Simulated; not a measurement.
## YbSe: a failed or faulty run and its cure

System: YbSe (2 atoms in the cell).
Method of run A: DFT, PBE, plane waves, PAW, no spin polarisation.

The structure was built on a prototype by a generator; it need not be a known phase. Some settings of this run were made unusual or wrong on purpose. Text and figures count atoms from 1; the logs count them from 0 in places.

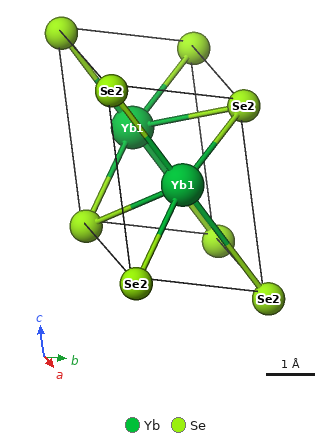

Fig. 1: The structure (ball-and-stick view of the reduced cell, seen slightly off an axis; atoms are numbered from 1 in the order of the input).

## Input, run A
```yaml
crystal:
  lattice:
    - [0.0, 2.9671104885, 2.9281658823]
    - [2.9671104885, 0.0, 2.9281658823]
    - [2.9671104885, 2.9671104885, 0.0]
  atoms:
    - { symbol: Yb, position: [0.5147276489, 0.4852723511, 0.5147276489] }
    - { symbol: Se, position: [-0.0322727618, 0.0322727618, -0.0322727618] }
basis:
  ecutwfc: 420
kpoints:
  mp_grid: { grid: [1, 1, 1] }
hamiltonian:
  xc: pbe
scf:
  occupations: { method: gaussian, width: 0.15 }
  max_iter: 60
output:
  forces: true
  eigenvalues: true
  stress: true
```

Launched with:
```bash
dft run input.yaml --threads 2 --pin off --max-ram 5120MiB --backend cpu --events-out ev --progress --plain --runs-dir out
```

Hardware: 2 threads of Arm Neoverse V2, 24 GiB of memory available, shared host.

## Output, shortened to warnings, some set-up lines, iterations and results (run A)
```
Basis set: ecut = 420 eV, 965 PW (Γ), exchange–correlation on 60×60×60 points (8 copies of the dense FFT grid, shifted against one another)
Symmetry: 4 space group operations
k-points: 1
Initial density: superposition of atomic densities (neutral atoms: chi_scale 0, normalization atom), corrected by the library's trained network
[...]
SCF iter   1: F=—  HF=-19259.116196 eV  |F-HF|=—  |Δ(HF+E_count)|=         —  Δρ=5.23e-2  dr2=2.33e0  ethr=1.77e-3  ⟨swp⟩=6.0  Hψ=103  notcnv=0
SCF iter   2: F=—  HF=-19258.472891 eV  |F-HF|=—  |Δ(HF+E_count)|=   6.43e-1  Δρ=3.72e-2  dr2=4.89e-1  ethr=1.77e-3  ⟨swp⟩=4.0  Hψ=79  notcnv=0
SCF iter   3: F=—  HF=-19258.917657 eV  |F-HF|=—  |Δ(HF+E_count)|=   4.45e-1  Δρ=5.47e-2  dr2=1.32e0  ethr=1.22e-3  ⟨swp⟩=4.0  Hψ=63  notcnv=0  recentre
SCF iter   4: F=—  HF=-19258.450186 eV  |F-HF|=—  |Δ(HF+E_count)|=   4.67e-1  Δρ=1.74e-2  dr2=1.36e-1  ethr=1.22e-3  ⟨swp⟩=3.0  Hψ=60  notcnv=0
SCF iter   5: F=—  HF=-19258.482164 eV  |F-HF|=—  |Δ(HF+E_count)|=   3.20e-2  Δρ=1.80e-2  dr2=1.38e-1  ethr=3.39e-4  ⟨swp⟩=3.0  Hψ=52  notcnv=0
SCF iter   6: F=—  HF=-19258.470913 eV  |F-HF|=—  |Δ(HF+E_count)|=   1.13e-2  Δρ=1.02e-2  dr2=4.18e-2  ethr=3.39e-4  ⟨swp⟩=1.0  Hψ=32  notcnv=0
SCF iter   7: F=—  HF=-19258.465311 eV  |F-HF|=—  |Δ(HF+E_count)|=   5.60e-3  Δρ=5.16e-3  dr2=1.11e-2  ethr=1.05e-4  ⟨swp⟩=2.0  Hψ=44  notcnv=0
SCF iter   8: F=—  HF=-19258.464074 eV  |F-HF|=—  |Δ(HF+E_count)|=   1.24e-3  Δρ=1.52e-3  dr2=9.60e-4  ethr=2.79e-5  ⟨swp⟩=2.0  Hψ=44  notcnv=0
SCF iter   9: F=—  HF=-19258.463927 eV  |F-HF|=—  |Δ(HF+E_count)|=   1.47e-4  Δρ=7.09e-4  dr2=2.15e-4  ethr=2.40e-6  ⟨swp⟩=2.0  Hψ=31  notcnv=0
SCF iter  10: F=—  HF=-19258.463898 eV  |F-HF|=—  |Δ(HF+E_count)|=   2.87e-5  Δρ=2.02e-4  dr2=1.29e-5  ethr=5.36e-7  ⟨swp⟩=2.0  Hψ=33  notcnv=0
SCF iter  11: F=—  HF=-19258.463888 eV  |F-HF|=—  |Δ(HF+E_count)|=   9.83e-6  Δρ=7.03e-5  dr2=9.27e-7  ethr=3.23e-8  ⟨swp⟩=2.0  Hψ=44  notcnv=0
SCF iter  12: F=—  HF=-19258.463888 eV  |F-HF|=—  |Δ(HF+E_count)|=   3.06e-8  Δρ=3.44e-5  dr2=2.77e-7  ethr=2.32e-9  ⟨swp⟩=2.0  Hψ=44  notcnv=0
SCF iter  13: F=-19258.463888 eV  HF=-19258.463888 eV  |F-HF|=1.23e-8  |Δ(HF+E_count)|=   7.46e-8  Δρ=9.85e-6  dr2=2.21e-8  ethr=2.50e-10  ⟨swp⟩=8.0  Hψ=141  notcnv=0
SCF 1 converged in 13 iterations: F = -19258.463888 eV  dr2 = 2.21e-8
SCF converged after 13 iterations
Free energy (F): -19258.463888 eV
Harris-Foulkes:  -19258.463888 eV  (|F-HF|=1.23e-8)
Internal energy: -19258.463888 eV  (E = F + TS)
E sigma→0 (E₀):  -19258.463888 eV
Entropy (-TS):   -0.000000 eV (-0.000 meV/atom)
Fermi energy:    13.305781 eV
--- Per-component energies (eV) ---
  E_band       = -236.591732
  E_kinetic    = 492.019934
  E_local      = -8325.374229  (includes V_loc(G=0)·N_el)
  E_nonlocal   = -38.989838
  E_hartree    = 3805.519923
  E_xc         = -272.007667
  E_vxc        = -307.446550  (∫ρ·V_xc dr)
  E_paw        = -9268.763385  (= ΣΔE_a)
  E_vpaw       = 332.152537  (= ΣTr[D̂ρ^β])
  E_aug_tail   = -0.000594  (compensation charges beyond the density's cutoff)
  E_ewald      = -5650.868032
  E_smearing   = -0.000000  (= −TS)
  E_closure    = -0.000000  (closes the sum)
  Σ components = -19258.463888   (vs F -19258.463888, Δ=0.00e0)
--- Forces (eV/Å), atoms counted from 1 ---
  atom   1  Yb     0.00000000     7.89388004    -0.00000000
  atom   2  Se     0.00000000    -7.89385138    -0.00000000
  max |Σ_I F_I| component: 2.87e-5 eV/Å
--- Stress (GPa, compression-positive) ---
       28.576986      -0.000000      -0.000000
       -0.000000      42.961179       0.000000
       -0.000000       0.000000      29.280020
  P = ⅓ Tr σ = 33.6061 GPa (336.061 kbar)
```

> What should be changed in this input?

A setting was made wrong on purpose: one k-point for a small cell (`kpoints.mp_grid.grid`). One point cannot sample the zone of a small cell. The run converged all the same; its numbers are those of the faulty input and shouldn't be used.

A run of the same system that converges differs from this input as follows (lines with − go, lines with + come):
```diff
-  mp_grid: { grid: [1, 1, 1] }
+  mp_grid: { grid: [14, 14, 14] }
-  max_iter: 60
```

## Output, shortened to warnings, some set-up lines, iterations and results (run B)
```
Basis set: ecut = 420 eV, 965 PW (Γ), exchange–correlation on 60×60×60 points (8 copies of the dense FFT grid, shifted against one another)
Symmetry: 4 space group operations
k-points: 428 of 2744 (time reversal used)
Initial density: superposition of atomic densities (neutral atoms: chi_scale 0, normalization atom), corrected by the library's trained network
[...]
SCF iter   1: F=—  HF=-19267.831436 eV  |F-HF|=—  |Δ(HF+E_count)|=         —  Δρ=9.04e-3  dr2=3.76e-2  ethr=1.77e-3  ⟨swp⟩=5.2  Hψ=42768  notcnv=0
SCF iter   2: F=—  HF=-19267.864809 eV  |F-HF|=—  |Δ(HF+E_count)|=   3.34e-2  Δρ=2.41e-2  dr2=2.36e-1  ethr=9.41e-5  ⟨swp⟩=2.5  Hψ=25688  notcnv=0
SCF iter   3: F=—  HF=-19267.821908 eV  |F-HF|=—  |Δ(HF+E_count)|=   4.29e-2  Δρ=7.25e-3  dr2=2.19e-2  ethr=9.41e-5  ⟨swp⟩=2.5  Hψ=20040  notcnv=0
SCF iter   4: F=—  HF=-19267.818973 eV  |F-HF|=—  |Δ(HF+E_count)|=   2.94e-3  Δρ=3.66e-3  dr2=6.12e-3  ethr=5.47e-5  ⟨swp⟩=1.0  Hψ=13699  notcnv=0
SCF iter   5: F=—  HF=-19267.818164 eV  |F-HF|=—  |Δ(HF+E_count)|=   8.09e-4  Δρ=4.53e-4  dr2=8.49e-5  ethr=1.53e-5  ⟨swp⟩=1.3  Hψ=12237  notcnv=0
SCF iter   6: F=—  HF=-19267.817979 eV  |F-HF|=—  |Δ(HF+E_count)|=   1.86e-4  Δρ=3.37e-4  dr2=6.44e-5  ethr=2.12e-7  ⟨swp⟩=2.3  Hψ=19061  notcnv=0
SCF iter   7: F=—  HF=-19267.817981 eV  |F-HF|=—  |Δ(HF+E_count)|=   2.48e-6  Δρ=3.71e-4  dr2=6.04e-5  ethr=1.61e-7  ⟨swp⟩=2.0  Hψ=18749  notcnv=0
SCF iter   8: F=—  HF=-19267.817975 eV  |F-HF|=—  |Δ(HF+E_count)|=   6.66e-6  Δρ=1.84e-4  dr2=1.52e-5  ethr=1.51e-7  ⟨swp⟩=1.0  Hψ=10272  notcnv=0
SCF iter   9: F=—  HF=-19267.817973 eV  |F-HF|=—  |Δ(HF+E_count)|=   1.87e-6  Δρ=3.77e-5  dr2=6.06e-7  ethr=3.80e-8  ⟨swp⟩=1.1  Hψ=10652  notcnv=0
SCF iter  10: F=-19267.817973 eV  HF=-19267.817973 eV  |F-HF|=1.21e-8  |Δ(HF+E_count)|=   9.65e-8  Δρ=3.23e-6  dr2=1.86e-9  ethr=2.50e-10  ⟨swp⟩=4.8  Hψ=58183  notcnv=0
SCF 1 converged in 10 iterations: F = -19267.817973 eV  dr2 = 1.86e-9
SCF converged after 10 iterations
Free energy (F): -19267.817973 eV
Harris-Foulkes:  -19267.817973 eV  (|F-HF|=1.21e-8)
Internal energy: -19267.809370 eV  (E = F + TS)
E sigma→0 (E₀):  -19267.813671 eV
Entropy (-TS):   -0.008603 eV (-4.301 meV/atom)
Fermi energy:    12.488183 eV
--- Per-component energies (eV) ---
  E_band       = -288.748232
  E_kinetic    = 475.800940
  E_local      = -8275.504299  (includes V_loc(G=0)·N_el)
  E_nonlocal   = -43.672483
  E_hartree    = 3762.299519
  E_xc         = -269.389417
  E_vxc        = -304.085040  (∫ρ·V_xc dr)
  E_paw        = -9266.475006  (= ΣΔE_a)
  E_vpaw       = 334.111534  (= ΣTr[D̂ρ^β])
  E_aug_tail   = -0.000593  (compensation charges beyond the density's cutoff)
  E_ewald      = -5650.868032
  E_smearing   = -0.008603  (= −TS)
  E_closure    = -0.000000  (closes the sum)
  Σ components = -19267.817973   (vs F -19267.817973, Δ=0.00e0)
--- Forces (eV/Å), atoms counted from 1 ---
  atom   1  Yb    -0.00000000    -1.12964728     0.00000000
  atom   2  Se     0.00000000     1.12965132    -0.00000000
  max |Σ_I F_I| component: 4.04e-6 eV/Å
--- Stress (GPa, compression-positive) ---
       -1.890413       0.000000      -0.000000
        0.000000       3.916296       0.000000
       -0.000000       0.000000      -0.573287
  P = ⅓ Tr σ = 0.4842 GPa (4.842 kbar)
```

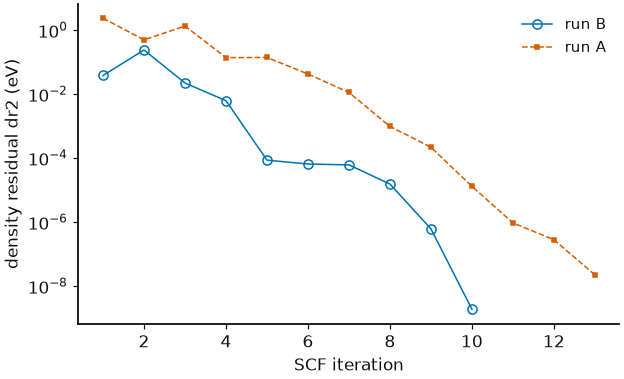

Fig. 2: Convergence of the two runs: density residual dr2 against the SCF iteration. Run B takes 10 iterations in all, and run A takes 13.

## The two runs side by side

| quantity | run A | run B |
| --- | --- | --- |
| outcome | converged | converged |
| free energy per atom (eV) | −9629.2319 | −9633.9090 |
| energy per atom, smearing taken to zero (eV) | −9629.2319 | −9633.9068 |
| gap on the mesh (eV) | 1.10 | 0.00 |
| pressure (GPa) | 33.61 | 0.48 |
| largest force (eV/Å) | 7.894 | 1.130 |
| SCF iterations | 13 | 10 |
| irreducible k-points | 1 | 428 |
| plane waves at Γ | 965 | 965 |

The free energy of run B is 4677.0 meV per atom lower, which comes mainly from the change of mesh; a solver setting shouldn't move a converged energy. The gap of 1.10 eV on the mesh closes. Between meshes this is a matter of sampling: the true gap is no larger than the smaller value. The pressure goes from 33.61 to 0.48 GPa. The largest force goes from 7.894 to 1.130 eV/Å. The SCF takes 10 iterations against 13. The irreducible k-points go from 1 to 428.

Timing: of two timed runs behind this (inputs of 2 atoms), the shorter needed 0.43 s of wall time and the longer 27 s, on 2 threads of Arm Neoverse V2. Of these: PBE single point, 27 s. The machines were shared, so the times are rough. The program was a development build.
